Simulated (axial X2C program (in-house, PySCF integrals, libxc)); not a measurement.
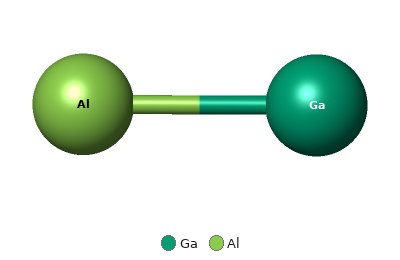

**Figure 1.** The molecule at the reference distance of 2.456 Å.

**Relativistic diatomic calculation, with input and output: GaAl**

GaAl, single determinant with Ω = 1 (not the lowest found). The distance is the PBE0 minimum at charge 0. Computed at this level: expectation values, HF and Kohn-Sham, two-component X2C with atomic mean-field Coulomb and Gaunt terms, Ga dyall-cv3z, Al dyall-v3z (cores contracted) (axial X2C program (in-house, PySCF integrals, libxc)).

**Input file**
```
{"zs": [31, 13], "q": 0, "bas": ["dyall-cv3z", "dyall-v3z"], "r0": 2.5, "levels": ["PBE0", "HF", "BP86", "LDA", "PBE50"], "nst": 3}
```

The line is the task of a batch: nuclear charges, charge, bases, the levels to run, a first guess of the distance and further settings. This report covers the levels named above. The log is that of the reference distance.

Hardware: 1 thread of Arm Neoverse N1, 98 GiB of memory available, shared host.

The run was one of a batch that the task file lists, launched with:
```bash
python <driver script> task.json out
```

**The program's output**
```
two-component X2C + atomic mean field  PBE0
basis functions 157  fitting functions 933  grid points 5080
iter        total energy     max residual
   1      -2185.076588454     1.61e+00
   2      -2185.738790900     1.35e-02
   3      -2185.738673902     2.14e-02
   4      -2185.741314611     1.71e-03
   5      -2185.741375572     4.44e-04
   6      -2185.741377891     1.67e-04
   7      -2185.741378318     4.34e-05
   8      -2185.741378361     1.99e-05
   9      -2185.741378368     5.39e-06
  10      -2185.741378370     1.51e-06
converged
one-electron -3218.05772514  Coulomb 1040.53850660  exact exchange -23.13640406  xc functional -71.24491724  nuclear repulsion 86.83160261  atomic mean-field constant -0.67244114
```

**Expectation values by level of theory**

```csv
quantity,PBE0,HF,BP86,LDA,PBE50
effective field for an electron dipole moment (GV/cm),−0.855,−0.983,−0.765,−0.760,−0.931
field gradient at the first nucleus (a.u.),−2.29,−2.43,−2.23,−2.26,−2.34
field gradient at the second nucleus (a.u.),−0.777,−0.830,−0.773,−0.787,−0.785
"A∥/gI, first nucleus (MHz)",292,152,355,397,251
"A∥/gI, second nucleus (MHz)",108,54.8,125,137,91.9
```

Each column comes from one determinant with 2 or more unpaired spinors, which can mix states, in a basis with contracted cores. The levels disagree widely: A∥/gI at the first nucleus runs from 152 to 397 MHz and A∥/gI at the second nucleus runs from 54.8 to 137 MHz. They may not all have settled in the same state, and these values aren't reliable properties of the molecule.

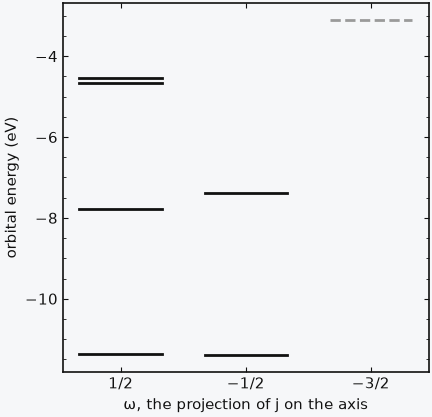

**Figure 2.** Orbital energies (PBE0) near the frontier at 2.46 Å, filled (solid) and empty (dashed). The highest filled spinor (1/2; 44 % Al p, 42 % Ga p) lies at −4.53 eV, the lowest empty one (−3/2; 49 % Al p, 45 % Ga p) at −3.10 eV.

**Summary**

- outcome: converged; the levels of theory disagree widely
- wall time: 3.4 s
- peak memory: 0.3 GiB
